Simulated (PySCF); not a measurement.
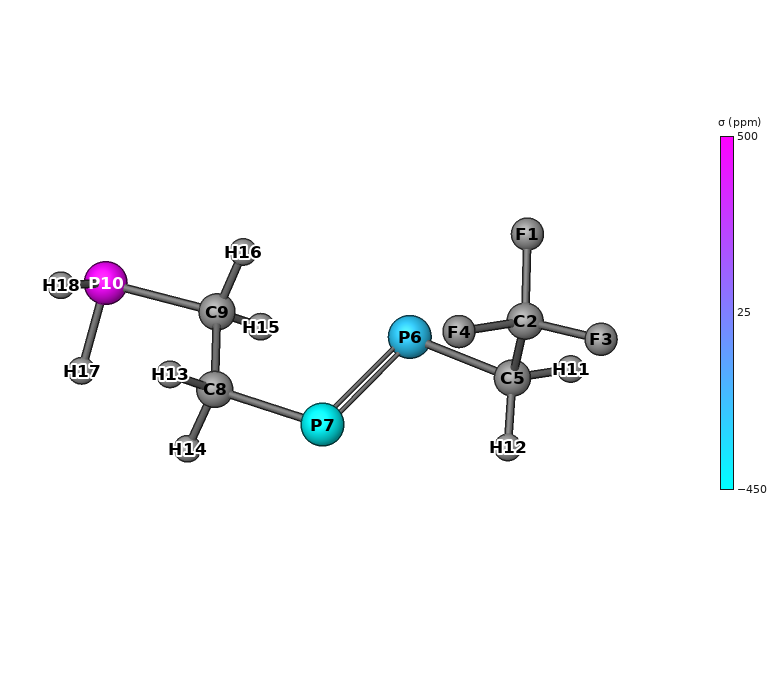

Atoms are coloured by their isotropic NMR shieldings (P only, the others grey). Computed geometry: GFN2-xTB optimisation. No frequency run is at hand to confirm it as a minimum. Method: GIAO PBE0/pcSseg-1 NMR shielding, non-relativistic, gas phase (PySCF 2.14.0).

List the isotropic NMR shieldings of the P atoms.

| atom | σ (ppm) |
| --- | --- |
| P6 | −264.6 |
| P7 | −434.2 |
| P10 | 464.2 |

The geometry is semi-empirical. Around P such bond lengths and angles can be off by a tenth of an ångström or more and by several degrees, and values that hang on the shape move with them.

Cost: the PBE0/pcSseg-1 NMR shielding run behind this (18 atoms in its input) took 61 s on one thread of Arm Neoverse V1, with a peak memory of 1 GiB. The host was shared, so the time is rough.
